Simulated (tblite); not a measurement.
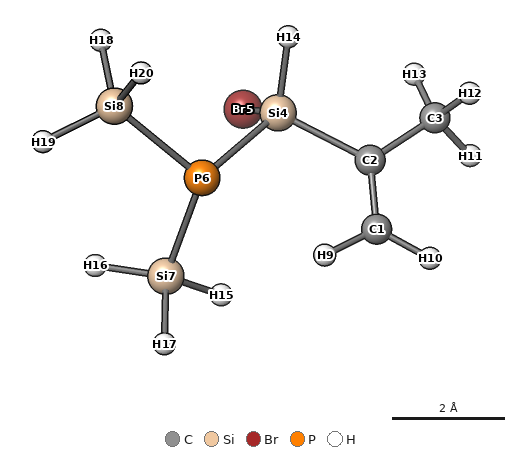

Starting structure of C3H12BrPSi3. Style: ball-and-stick. Shown at a tilt.

Level of theory: GFN2-xTB geometry optimisation, gas phase in tblite.

```xyz
20

C    -1.9223    0.9290    0.7529
C    -1.8689   -0.1712   -0.0011
C    -3.0776   -0.9042   -0.4007
Si   -0.2408   -0.8633   -0.5612
Br   -0.0625   -0.4584   -2.7375
P     1.3112    0.1243    0.6374
Si    1.6619    2.1114   -0.1703
Si    3.0494   -1.1659    0.8075
H    -0.9574    1.3841    1.0024
H    -2.8612    1.3571    1.0982
H    -3.8518   -0.1595   -0.7679
H    -3.5060   -1.5377    0.3935
H    -2.8280   -1.5044   -1.2888
H    -0.2615   -2.3164   -0.2885
H     0.4695    2.5699   -0.9067
H     2.7640    2.1570   -1.1232
H     1.8269    3.1243    0.9154
H     3.1474   -2.1267   -0.3255
H     4.3370   -0.5029    0.9564
H     2.8654   -2.0358    2.0045
```

**Where does the relaxation end?**

Over 176 geometry steps the energy falls by 0.575 eV. The largest moves after the best rigid fit, 1.08 Å, are those of H16 and H17. Largest moves by element: H 1.08 Å, Br 1.05 Å, Si 0.59 Å, P 0.45 Å, C 0.40 Å. Among the contacts that change: P6–Si7 2.173 → 2.232 Å, C3–H11 1.135 → 1.088 Å, Si7–H17 1.494 → 1.459 Å, C2–Si4 1.856 → 1.885 Å. Bond angles that change, for instance: Si7–P6–Si8 116.3° → 103.0°, P6–Si8–H19 116.4° → 105.4°, Si4–P6–Si8 110.0° → 100.2°. Among other motions, groups turn about C2–C3 by about 45°, P6–Si8 by about 40°, P6–Si7 by about 30°.

History of the run:

```
step  E − E(0), eV
   0        0.0000
   1       -0.1477
   2       -0.2111
   3       -0.2446
   4       -0.2842
   5       -0.3089
   6       -0.3257
   7       -0.3373
   8       -0.3464
   9       -0.3555
  10       -0.3637
  19       -0.4078
  27       -0.4473
  36       -0.4799
  45       -0.4968
  54       -0.5158
  62       -0.5295
  71       -0.5412
  80       -0.5475
  89       -0.5540
  97       -0.5589
 106       -0.5638
 115       -0.5692
 124       -0.5713
 132       -0.5726
 141       -0.5738
 150       -0.5743
 159       -0.5746
 167       -0.5749
 176       -0.5755
```

Final geometry:

```xyz
20

C    -2.1145    0.9208    0.9066
C    -1.9202   -0.1169    0.1050
C    -3.0063   -0.7003   -0.7414
Si   -0.2308   -0.9484    0.0239
Br    0.2196   -1.2769   -2.1408
P     1.3209    0.2391    1.0683
Si    1.6299    1.9693   -0.3080
Si    3.1115   -1.0290    0.6898
H    -1.3138    1.3224    1.5101
H    -3.0728    1.4102    0.9958
H    -3.9445   -0.1690   -0.5960
H    -3.1544   -1.7505   -0.4917
H    -2.7348   -0.6522   -1.7958
H    -0.2413   -2.3176    0.5430
H     0.3441    2.6615   -0.3792
H     2.0500    1.5301   -1.6392
H     2.6602    2.7804    0.3320
H     3.3718   -1.1980   -0.7407
H     4.2172   -0.3453    1.3502
H     2.8029   -2.3191    1.3048
```

The end point in the same view:

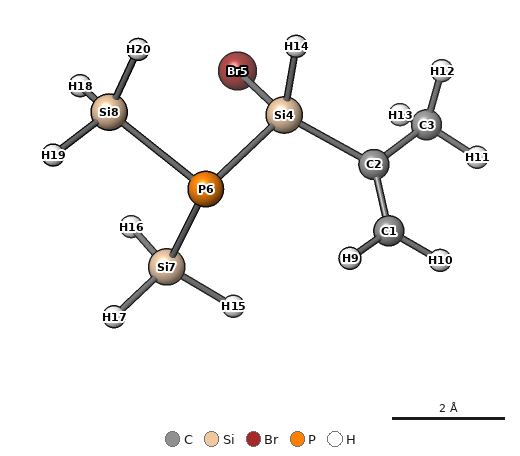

The GFN2-xTB geometry optimisation behind this (20 atoms in its input) needed 5 s of wall time on one thread of Intel Xeon at 2.7 GHz, with a peak memory of 0.18 GiB. The host was shared with other jobs, which can slow a run.
